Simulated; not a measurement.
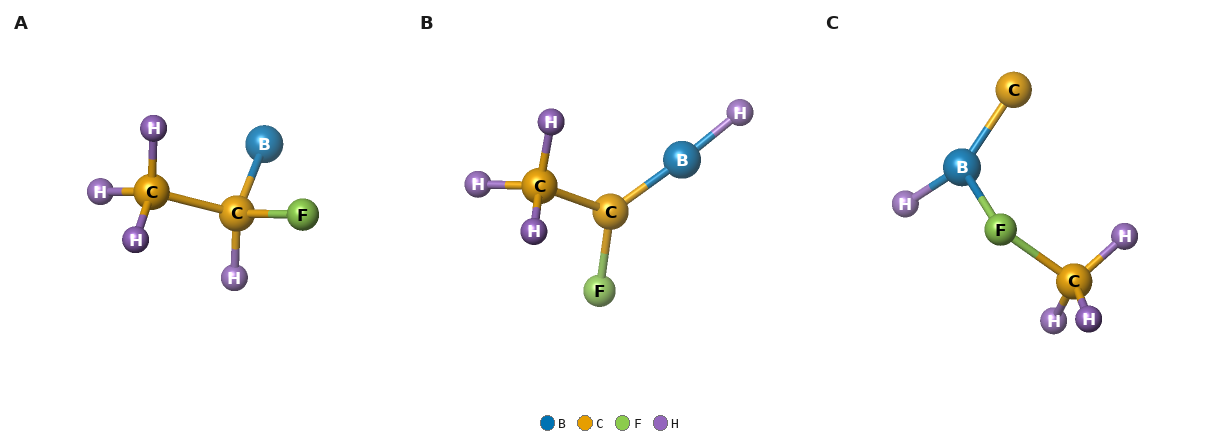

3 stationary structures of one formula. Geometries: PBE0-D4/def2-TZVP. Electronic energies: RHF-CCSD(T) (frozen core)/def2-TZVPP, without zero-point energy. No frequency run is at hand to confirm each as a minimum. Each is one conformer, not always the lowest.

**Which is lowest in energy, and by how much?**

B is lowest (Cs); A lies 24.8 kcal/mol above it (C1), C lies 96.5 kcal/mol above it (C1).

Run times: 3 timed runs behind this (CCSD(T)/def2-TZVPP; inputs of 8 atoms) took 42 to 50 s of wall time each, on 2 threads of Arm Neoverse V1. The hosts were shared, so the times are rough. The program was a development build.
